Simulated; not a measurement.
# Relaxation around S on the Se site in CdSe

S on the Se site in CdSe, a crystal with space group F4̄3m: charge state +1, in a supercell of 54 atoms whose total spin moment was set to 1 μB. The atoms were relaxed with r²SCAN.

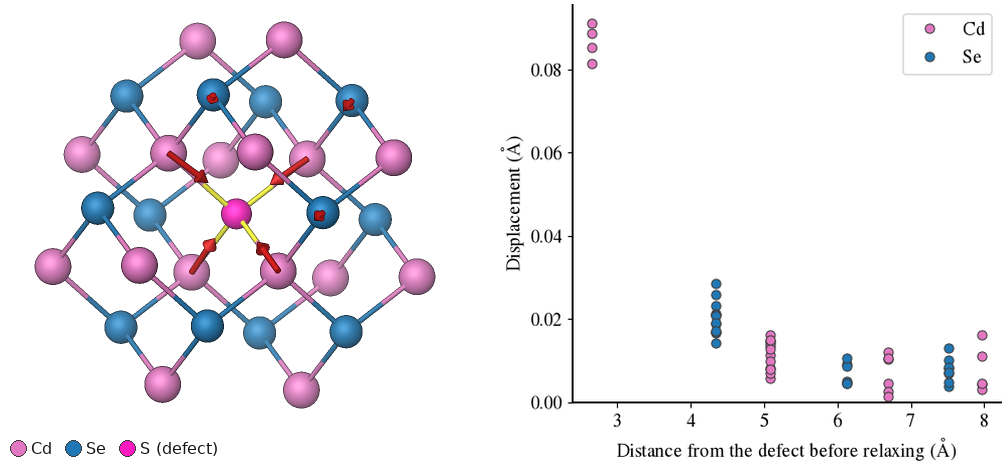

Left: the surroundings of the defect before relaxing, with arrows 16 times as long as the displacements. Right: how far each other atom moves.

The nearest neighbours of the S atom are four Cd. Their distance from it shrinks from 2.66 to 2.57 Å on average. The largest displacement of another atom is 0.09 Å; beyond 6.5 Å, half the shortest distance between a defect and its periodic image, no atom moves by more than 0.02 Å.

The run (relaxation of atoms, r2SCAN, spin-polarised, Cd27Se26S, 54 atoms, charge +1, k-mesh 1×1×1, cutoff 500 eV) took 14 s on 1 × NVIDIA GB200 (shared by up to 2 runs) with 32 threads of Arm Neoverse V2, shared host.
